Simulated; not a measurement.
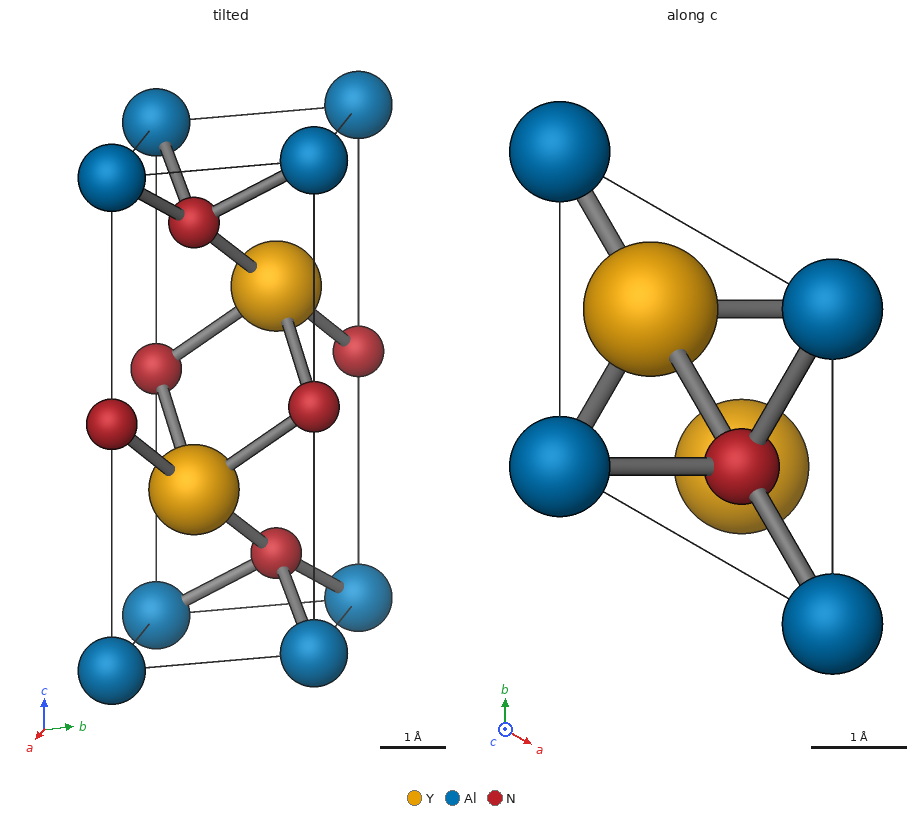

View slightly off an axis and along the c axis, drawn as a ball-and-stick model. The conventional unit cell is outlined; an atom on or near a face, edge or corner is repeated at each equivalent position. Cell: a = 3.31 Å, b = 3.31 Å, c = 7.98 Å, α = 90.00°, β = 90.00°, γ = 120.00°.

The structure comes from a structure type filled with these elements by a generator (whether the compound takes this form wasn't checked). Earlier steps of the study may have refined or changed the cell and positions. It went into a calculation with the program.

> Give a description of the structure.

Chemical formula Y$_{2}$AlN$_{3}$. Space group P-3m1 (No. 164), lattice primitive hexagonal. The cell has 6 atoms, namely 2 Y, 1 Al, 3 N. Y is linked to six N in an octahedral arrangement at about 2.4 Å. Each Al atom is coordinated by six N in a distorted octahedral arrangement at about 2.2 Å. N takes two kinds of site: 2d with three Y and three Al in a distorted octahedral arrangement (about 2.4 Å to Y, 2.2 Å to Al); 1b with six Y in an octahedral arrangement at about 2.4 Å. The bonds build a three-dimensional framework.

Computational set-up: DFT PBE, scalar-relativistic, plane waves, PAW, cutoff 420 eV, a 12×12×6 sampling of the Brillouin zone, Gaussian smearing of 0.02 eV, no spin polarisation.

> Classify it as metallic or gapped, with the value.

A semiconductor at this level, with a gap of 0.51 eV, indirect.

> What does a Bader analysis give?

Y +1.88 e; Al +2.34 e; N -2.12 to -1.87 e.

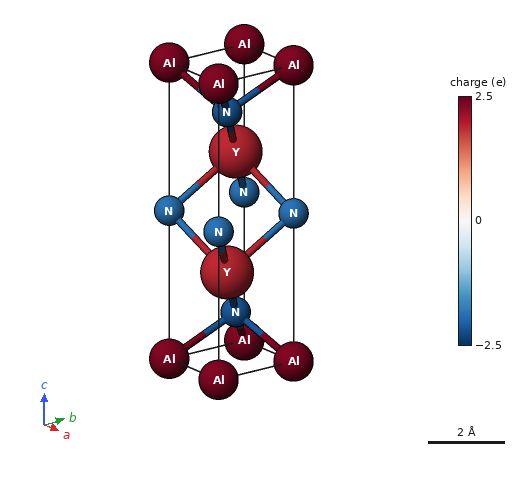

The atoms coloured by those charges. The run's cell of 6 atoms is drawn.

> Is this the optimised geometry for these settings?

Yes. All forces vanish to within 0.01 eV/Å. The pressure is 0.0 GPa, close to zero.

Time and hardware: the PBE single point behind this (6 atoms in its input) took 50 s of wall time on one thread of Intel Xeon 6975P-C (Granite Rapids), with a peak memory of 0.68 GiB. Command: `dft run input.yaml --threads 1 --pin off --max-ram 2560MiB --backend cpu --events-out ev --progress --plain --runs-dir out`. The host was shared with other jobs. The program was a development build.
